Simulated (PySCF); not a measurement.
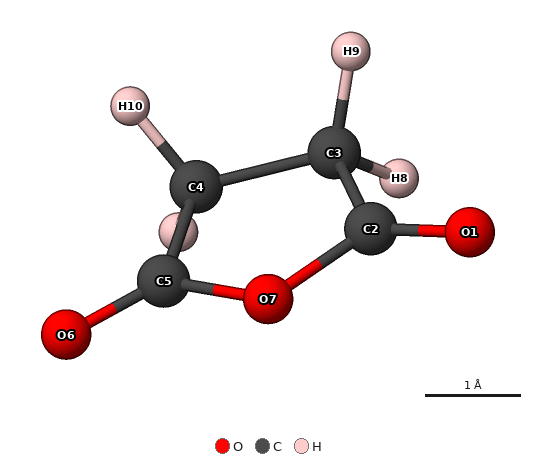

**Figure 1.** The input geometry of run A (ball-and-stick view, seen at a tilt; atoms are numbered from 1 in the order of the input). Bond lengths as drawn: C–C 1.51 to 1.52 Å, C–H 1.10 Å and C–O 1.19 to 1.37 Å.

# What a change does: NMR shielding calculation on C₄H₄O₃

System: C₄H₄O₃, SMILES O=C1CCC(=O)O1.
Method of run A: GIAO PBE0/STO-3G NMR shielding, non-relativistic, gas phase (PySCF 2.14.0).

The geometry comes from this level: PBE0-D3(BJ)/def2-SVP. Text and figures count atoms from 1; the logs count them from 0 in places.

## The input, run A
```
{"job": {"kind": "nmr", "xc": "PBE0", "basis": "STO-3G", "pop": true}, "charge": 0, "multiplicity": 1}
O     -1.720668    -1.203287    -1.960733
C     -0.933129    -0.824826    -1.158195
C     -0.907126     0.483804    -0.397934
C      0.333084     0.396949     0.472525
C      0.925239    -0.960773     0.160748
O      1.896507    -1.470188     0.613381
O      0.146293    -1.587520    -0.782087
H     -1.848553     0.575905     0.163106
H     -0.893438     1.306848    -1.127127
H      1.092434     1.162515     0.256111
H      0.133999     0.446896     1.552843
```

The first line tells a small driver script what to run in PySCF; the rest is the geometry in Å.

Hardware: 1 CPU thread, shared host.

## Output (run A)
```
coarse grid: 10088 points
cycle   1  E = -374.8381786219  dE =  1.885e+00  |g| = 1.037e+00  |ddm| = 4.735e+00
cycle   2  E = -373.8265974757  dE =  1.012e+00  |g| = 2.348e+00  |ddm| = 3.525e+00
cycle   3  E = -375.1427789949  dE = -1.316e+00  |g| = 3.690e-01  |ddm| = 2.527e+00
cycle   4  E = -375.1772877454  dE = -3.451e-02  |g| = 1.147e-01  |ddm| = 5.343e-01
cycle   5  E = -375.1807018938  dE = -3.414e-03  |g| = 2.295e-02  |ddm| = 1.303e-01
cycle   6  E = -375.1808453312  dE = -1.434e-04  |g| = 4.443e-03  |ddm| = 2.784e-02
cycle   7  E = -375.1808503305  dE = -4.999e-06  |g| = 3.396e-04  |ddm| = 4.882e-03
final grid: 99944 points
cycle   8  E = -375.1328169233  dE =  1.529e-05  |g| = 1.141e-02  |ddm| = 2.234e-02
cycle   9  E = -375.1327440171  dE =  7.291e-05  |g| = 2.025e-02  |ddm| = 3.333e-02
cycle  10  E = -375.1328492139  dE = -1.052e-04  |g| = 2.854e-03  |ddm| = 2.266e-02
cycle  11  E = -375.1328515759  dE = -2.362e-06  |g| = 8.430e-05  |ddm| = 3.666e-03
cycle  12  E = -375.1328515777  dE = -1.812e-09  |g| = 2.721e-05  |ddm| = 1.134e-04
cycle  13  E = -375.1328515779  dE = -2.107e-10  |g| = 3.333e-06  |ddm| = 3.736e-05
converged SCF energy = -375.1328515779

GIAO shielding tensors (ppm)
atom      isotropic    diamagn.    paramagn.     s11        s22        s33       span
  0 O      -62.288     381.041    -443.329   -511.464   -114.483    439.082    950.546
  1 C      117.854     257.816    -139.962     36.352    139.250    177.959    141.606
  2 C      205.766     244.912     -39.145    194.241    202.461    220.598     26.357
  3 C      205.756     245.660     -39.905    194.207    202.479    220.580     26.373
  4 C      117.830     258.098    -140.268     36.315    139.250    177.926    141.610
  5 O      -62.352     381.787    -444.139   -511.582   -114.504    439.031    950.614
  6 O      138.847     375.601    -236.755    -64.844    124.335    357.049    421.894
  7 H       30.242      29.846       0.396     25.072     27.646     38.008     12.935
  8 H       30.234      29.847       0.388     25.079     27.643     37.982     12.903
  9 H       30.243      30.314      -0.071     25.076     27.642     38.010     12.934
 10 H       30.234      30.312      -0.078     25.071     27.652     37.978     12.907
```

For run B the input was changed thus:
```diff
-"basis": "STO-3G"
+"basis": "6-31G*"
```

Predict how the results change.

The total energy of run B is 3122.2 kcal/mol lower, which measures the change of settings and not a stability. The HOMO goes from −4.91 to −8.09 eV. The LUMO goes from 2.27 to −0.56 eV. The dipole moment goes from 2.85 to 4.35 D. Of all shieldings, the largest change is that of O7, by −128.8 ppm. The SCF takes 14 iterations against 13. The basis functions go from 39 to 106.

## Output (run B)
```
coarse grid: 10088 points
cycle   1  E = -379.8998156087  dE =  1.527e+00  |g| = 1.165e+00  |ddm| = 3.483e+00
cycle   2  E = -379.0042824847  dE =  8.955e-01  |g| = 2.470e+00  |ddm| = 2.835e+00
cycle   3  E = -380.1480440276  dE = -1.144e+00  |g| = 3.260e-01  |ddm| = 2.128e+00
cycle   4  E = -380.1666057354  dE = -1.856e-02  |g| = 1.233e-01  |ddm| = 3.275e-01
cycle   5  E = -380.1691511577  dE = -2.545e-03  |g| = 3.159e-02  |ddm| = 9.462e-02
cycle   6  E = -380.1693815419  dE = -2.304e-04  |g| = 6.003e-03  |ddm| = 2.983e-02
cycle   7  E = -380.1693887544  dE = -7.212e-06  |g| = 1.760e-03  |ddm| = 5.626e-03
final grid: 99944 points
cycle   8  E = -380.1084017882  dE =  6.933e-06  |g| = 1.498e-02  |ddm| = 2.334e-02
cycle   9  E = -380.1082994049  dE =  1.024e-04  |g| = 2.759e-02  |ddm| = 3.112e-02
cycle  10  E = -380.1084437210  dE = -1.443e-04  |g| = 2.935e-03  |ddm| = 2.075e-02
cycle  11  E = -380.1084453764  dE = -1.655e-06  |g| = 2.702e-04  |ddm| = 2.261e-03
cycle  12  E = -380.1084453891  dE = -1.273e-08  |g| = 8.913e-05  |ddm| = 2.432e-04
cycle  13  E = -380.1084453910  dE = -1.840e-09  |g| = 1.351e-05  |ddm| = 8.986e-05
cycle  14  E = -380.1084453910  dE = -4.241e-11  |g| = 3.252e-06  |ddm| = 1.529e-05
converged SCF energy = -380.1084453910

GIAO shielding tensors (ppm)
atom      isotropic    diamagn.    paramagn.     s11        s22        s33       span
  0 O      -82.120     394.024    -476.144   -398.021   -181.102    332.763    730.784
  1 C       33.647     247.754    -214.107    -60.585     73.196     88.329    148.914
  2 C      167.357     251.142     -83.786    147.105    165.571    189.394     42.289
  3 C      167.340     251.689     -84.349    147.061    165.581    189.378     42.317
  4 C       33.619     247.893    -214.275    -60.620     73.206     88.270    148.889
  5 O      -82.157     395.507    -477.664   -398.118   -181.077    332.724    730.842
  6 O       10.031     398.119    -388.087   -132.630    -33.550    196.274    328.905
  7 H       29.518      29.055       0.462     25.298     28.658     34.597      9.299
  8 H       29.520      29.063       0.457     25.303     28.664     34.591      9.288
  9 H       29.516      29.513       0.003     25.302     28.651     34.594      9.292
 10 H       29.521      29.522      -0.001     25.296     28.675     34.592      9.296
```

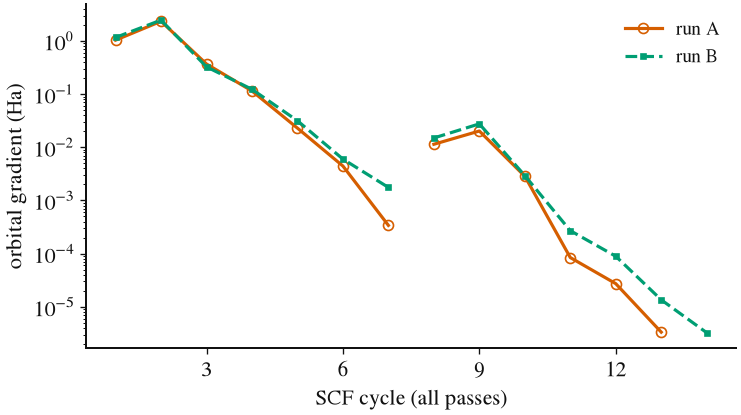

**Figure 2.** Convergence of the two runs: orbital gradient against the SCF cycle. A break in a curve parts two SCF passes (coarse and final grid). Run A takes 13 cycles in all, and run B takes 14.

## The two runs side by side

| quantity | run A | run B |
| --- | --- | --- |
| outcome | converged | converged |
| total energy (hartree) | −375.132852 | −380.108445 |
| HOMO (eV) | −4.91 | −8.09 |
| LUMO (eV) | 2.27 | −0.56 |
| dipole moment (D) | 2.85 | 4.35 |
| shielding of O1 (ppm) | −62.3 | −82.1 |
| shielding of C2 (ppm) | 117.9 | 33.6 |
| shielding of C3 (ppm) | 205.8 | 167.4 |
| shielding of C4 (ppm) | 205.8 | 167.3 |
| shielding of C5 (ppm) | 117.8 | 33.6 |
| shielding of O6 (ppm) | −62.4 | −82.2 |
| shielding of O7 (ppm) | 138.8 | 10.0 |
| SCF iterations | 13 | 14 |
| basis functions | 39 | 106 |
| wall time (shared host) | 3.1 s | 9.1 s |
